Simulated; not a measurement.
**CH$_{3}$BClNO: density, localisation and related maps**

Input

```
crystal:
  periodic: [false, false, false]
  atoms:
    - { symbol: C, position_ang: [-0.2878, 0.0772, 1.4655] }
    - { symbol: "N", position_ang: [-0.0108, 0.8695, 0.4623] }
    - { symbol: B, position_ang: [0.0743, 0.3605, -0.9701] }
    - { symbol: O, position_ang: [0.32112, 1.25624, -2.06407] }
    - { symbol: Cl, position_ang: [-0.32975, -1.40557, -1.34162] }
    - { symbol: H, position_ang: [-0.5534, -0.9195, 1.3228] }
    - { symbol: H, position_ang: [-0.3744, 0.5509, 2.4524] }
    - { symbol: H, position_ang: [-0.50811, 1.62395, -2.36544] }
basis:
  gaussian: { orbitals: def2-SVP }
hamiltonian:
  xc: b3lyp
relax:
  f_tol: 0.015
  max_steps: 40
output:
  orbitals: {}
```

Launched as:

```sh
dft run input.yaml --threads 1 --pin off --max-ram 2048MiB --backend cpu --events-out ev --progress --plain --runs-dir out
```

The fields are those of the relaxed geometry.

Theory: RKS B3LYP/def2-SVP.

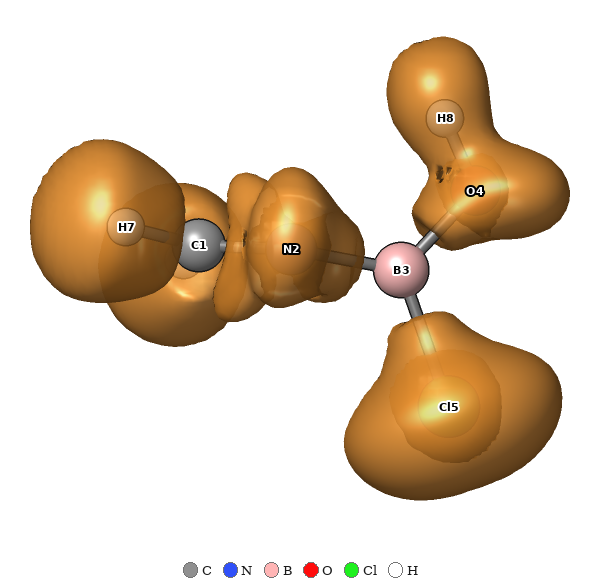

Figure 1. Isosurface of the ELF at 0.75 (orange), seen across its widest extent. Core shells and regions of very low density are left out.

Q: Where are the electrons localised?

A: The surface consists of two regions around hydrogen nuclei, one region on Cl in which the atom's valence shell and bonds are merged, one region on N in which the atom's valence shell and bonds are merged and one joined region spread over several atoms (H, O), in which their bonds and any lone pairs are merged. Profiles from the grid: C–N (1.26 Å): the ELF peaks at about 0.90 between the atoms (a short, multiple covalent bond). B–O (1.36 Å): the ELF peaks at about 0.90 between the atoms (a shared but strongly polarised pair).

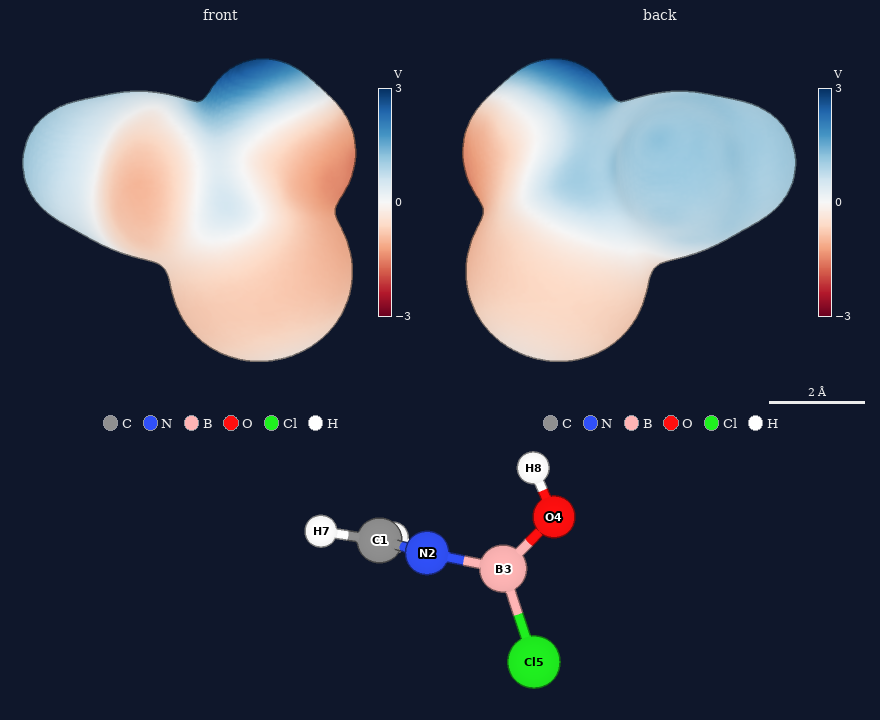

Figure 2. The molecular electrostatic potential painted on the density surface at 0.002 e/bohr³, seen from the front and from behind; red is negative and blue positive. The bare structure is drawn below in the same view.

Q: Which sites attract a positive test charge, and which a negative one?

A: A positive charge is drawn to the negative regions and a negative charge to the positive ones. The most negative region (about −1.4 V) lies over O4, the most positive (about +2.7 V) over H8. O4 is a likely acceptor of a hydrogen bond.

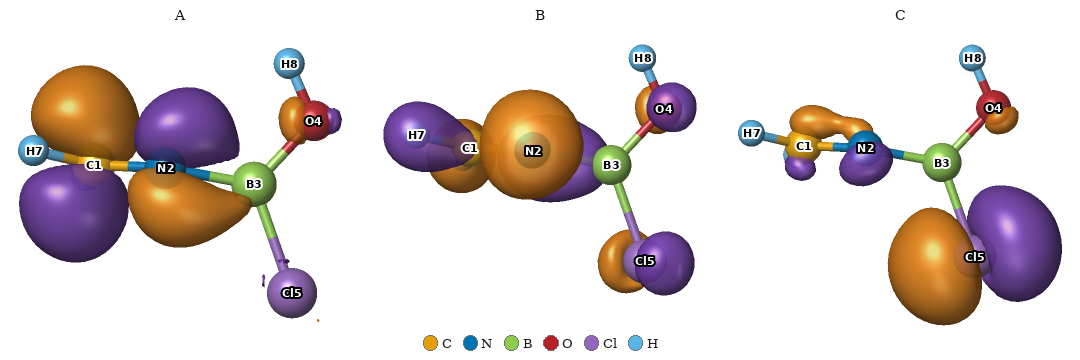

Figure 3. Three frontier orbitals at ±0.15 Å⁻³ᐟ² (orange and purple are the two phases), in no order.

Q: Which picture is the HOMO−1, the HOMO and the LUMO?

A: C is the HOMO−1 (−8.22 eV). It lies mainly on Cl5 (about 85 %); largely a lone pair of Cl5. B is the HOMO (−7.22 eV). By Hirshfeld shares it lies mainly on N2 (about 50 %), C1 (about 10 %), Cl5 (about 10 %), B3 (about 10 %), H6 (about 5 %) and H7 (about 5 %). A is the LUMO (−1.35 eV). It lies mainly on C1 (about 45 %), N2 (about 30 %) and B3 (about 5 %); π-antibonding (π*) across C1–N2.

Q: What is the HOMO–LUMO gap?

A: 5.87 eV between the orbital energies.

Run time: the B3LYP/def2-SVP relaxation behind this (8 atoms in its input) took 2.2 min on one thread of AMD EPYC 7R43 (Zen 3). The host was shared with other jobs. The program was a development build.
